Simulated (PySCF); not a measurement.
## H$_{2}$: geometry relaxation

System: H$_{2}$, SMILES [H][H].
Method: PBE0/def2-TZVP, RKS (PySCF 2.14.0).

The geometry comes from this level: PBE0-D4/def2-TZVP symmetrised. Figures and captions count atoms from 1; the log counts them from 0 in places.

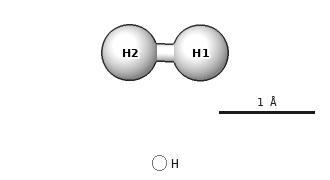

*The structure as given in the input (ball-and-stick view, seen at a tilt; atoms are numbered from 1 in the order of the input).*

## The input (calc.py)
```python
import numpy
from pyscf import gto, dft, symm
from pyscf.hessian import thermo
from pyscf.geomopt.geometric_solver import kernel as optimise

mol = gto.M(
    atom='''
H        0.000000       0.000000      -0.373073
H        0.000000       0.000000       0.373073
''',
    verbose=3,
    max_memory=1860,
    basis='def2-tzvp',
)

calc0 = dft.RKS(mol)
calc0.xc = 'pbe0'
calc0.conv_tol = 1e-10
calc0.grids.level = 4
converged, mol_eq = optimise(calc0, maxsteps=80)
print('converged:', converged)
print(mol_eq.tostring())

calc0.reset(mol_eq)
mol = mol_eq
calc0.kernel()
e_final = calc0.e_tot
print('Final energy', e_final)
hess = calc0.Hessian().kernel()
modes = thermo.harmonic_analysis(mol, hess)
print('frequencies (1/cm)', numpy.round(modes['freq_wavenumber'], 1))
symm.geom.TOLERANCE = 1e-3  # for the symmetry number
th = thermo.thermo(calc0, modes['freq_au'], 298.15, 101325)
thermo.dump_thermo(mol, th)
```

Launch command:
```bash
OMP_NUM_THREADS=1 python calc.py
```

## Log
```
#|     Arguments passed to driver run_optimizer():      |#
customengine              <pyscf.geomopt.geometric_solver.PySCFEngine object>
maxiter                   80
----------------------------------------------------------
Custom engine selected.
Bonds will be generated from interatomic distances less than 1.20 times sum of covalent radii
6 internal coordinates being used (instead of 6 Cartesians)
Internal coordinate system (atoms numbered from 1):
Distance 1-2
Translation-X 1-2
Translation-Y 1-2
Translation-Z 1-2
Rotation-A 1-2
Rotation-B 1-2
Rotation-C 1-2
<class 'geometric.internal.Distance'> : 1
<class 'geometric.internal.TranslationX'> : 1
<class 'geometric.internal.TranslationY'> : 1
<class 'geometric.internal.TranslationZ'> : 1
<class 'geometric.internal.RotationA'> : 1
<class 'geometric.internal.RotationB'> : 1
<class 'geometric.internal.RotationC'> : 1
> ===== Optimization Info: ====
> Job type: Energy minimization
> Maximum number of optimization cycles: 80
> Initial / maximum trust radius (Angstrom): 0.100 / 0.300
> Convergence Criteria:
> Will converge when all 5 criteria are reached:
>  |Delta-E| < 1.00e-06
>  RMS-Grad  < 3.00e-04
>  Max-Grad  < 4.50e-04
>  RMS-Disp  < 1.20e-03
>  Max-Disp  < 1.80e-03
> === End Optimization Info ===

Geometry optimization cycle 1
Cartesian coordinates (Angstrom)
 Atom        New coordinates             dX        dY        dZ
   H   0.000000   0.000000  -0.373073    0.000000  0.000000  0.000000
   H   0.000000   0.000000   0.373073    0.000000  0.000000  0.000000

WARN: Mole.unit (angstrom) is changed to Bohr

converged SCF energy = -1.1682111048277
--------------- RKS_Scanner gradients ---------------
         x                y                z
0 H    -0.0000000000     0.0000000000    -0.0000242412
1 H     0.0000000000    -0.0000000000     0.0000242412
----------------------------------------------
cycle 1: E = -1.16821110483  dE = -1.16821  norm(grad) = 3.42823e-05
Step    0 : Gradient = 2.424e-05/2.424e-05 (rms/max) Energy = -1.1682111048
Hessian Eigenvalues: 5.00000e-02 5.00000e-02 5.00000e-02 ... 5.00000e-02 5.00000e-02 1.00000e-01

Geometry optimization cycle 2
Cartesian coordinates (Angstrom)
 Atom        New coordinates             dX        dY        dZ
   H   0.000000  -0.000000  -0.373009    0.000000 -0.000000  0.000064
   H  -0.000000   0.000000   0.373009   -0.000000  0.000000 -0.000064
converged SCF energy = -1.16821109978075
--------------- RKS_Scanner gradients ---------------
         x                y                z
0 H    -0.0000000000     0.0000000000     0.0000659014
1 H     0.0000000000    -0.0000000000    -0.0000659014
----------------------------------------------
cycle 2: E = -1.16821109978  dE = 5.04694e-09  norm(grad) = 9.31986e-05
Step    1 : Displace = 6.414e-05/6.414e-05 (rms/max) Trust = 1.000e-01 (=) Grad = 6.590e-05/6.590e-05 (rms/max) E (change) = -1.1682110998 (+5.047e-09) Quality = -1.718
Hessian Eigenvalues: 5.00000e-02 5.00000e-02 5.00000e-02 ... 5.00000e-02 5.00000e-02 1.00000e-01
Converged! =D

converged: True
H           0.00000000       -0.00000000       -0.37300886
H          -0.00000000        0.00000000        0.37300886
converged SCF energy = -1.16821109978075
Final energy -1.1682110997807469
frequencies (1/cm) [4416.4]
temperature 298.1500 [K]
pressure 101325.00 [Pa]
Rotational constants [GHz] inf 1801.72446 1801.72446
Symmetry number 2
Zero-point energy (ZPE) 0.01006 [Eh]   26415.808 [J/mol]
                           tot       elec      trans        rot        vib
Entropy [J/mol/K]       130.333      0.000    117.490     12.843      0.000
Cv [J/mol/K]             20.786      0.000     12.472      8.314      0.000
Cp [J/mol/K]             29.101      0.000     20.786      8.314      0.000
Internal energy [J/mol]                      3718.434   2478.956  26415.808
Internal energy [Eh]   -1.15579  -1.16821
Enthalpy [J/mol]                             6197.391   2478.956  26415.808
Enthalpy [Eh]          -1.15485
Gibbs free energy [J/mol]                  -28832.228  -1350.192  26415.808
Gibbs free energy [Eh] -1.16965
```

## Trajectory as extended XYZ (Å, eV, eV/Å), 2 frames, from step=0 to step=1
```
2
Properties=species:S:1:pos:R:3:forces:R:3 step=0 energy=-31.78864
H     0.0000    0.0000   -0.3731    0.0000   0.0000   0.0012
H     0.0000    0.0000    0.3731    0.0000   0.0000  -0.0012
2
Properties=species:S:1:pos:R:3:forces:R:3 step=1 energy=-31.78864
H     0.0000    0.0000   -0.3730    0.0000   0.0000  -0.0034
H     0.0000    0.0000    0.3730    0.0000   0.0000   0.0034
```

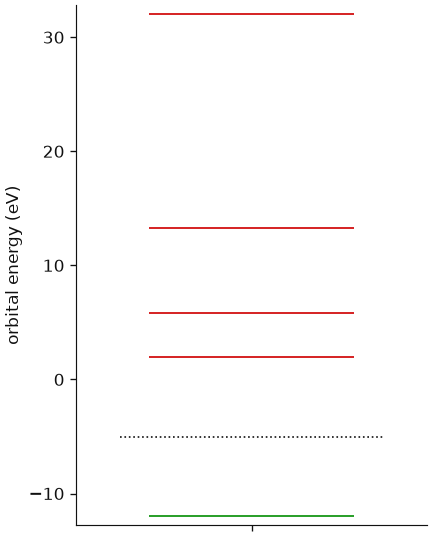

*Orbital energies near the frontier; the dotted line parts filled from empty levels, and levels within 0.02 eV of each other stand side by side.*

Highest filled −11.97 eV, lowest empty 1.97 eV, 13.94 eV apart.

## Summary

```tsv
quantity	value
outcome	converged
total energy	−1.168211 hartree
basis functions	12
HOMO	−11.97 eV
LUMO	1.97 eV
zero-point energy	0.010061 hartree
dipole moment	0.00 D
wavenumbers, lowest and highest	4416 cm⁻¹
hardware	1 thread of Arm Neoverse V2, 24 GiB of memory available, shared host
wall time	1.5 s
peak memory	0.24 GiB
```
